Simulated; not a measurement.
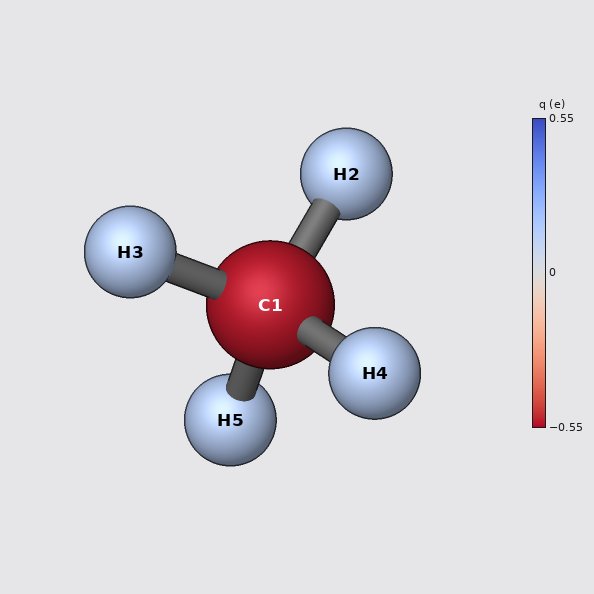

Atoms are coloured by their Mulliken charges. Computed geometry: PBE0-D4/def2-TZVP optimisation. Level of theory: RKS PBE0-D4/def2-TZVP.

List the Mulliken charges.

```
atom  value (e)
  C1      −0.53
  H2       0.13
  H3       0.13
  H4       0.13
  H5       0.13
```

Mulliken values depend strongly on the basis set and can even reverse the polarity of a bond.

Run time: the PBE0-D4/def2-TZVP vibrational analysis behind this (5 atoms in its input) took 7.5 s (wall time) on 8 threads of Intel Xeon at 2.5 GHz. The host was shared, and the program was a development build.
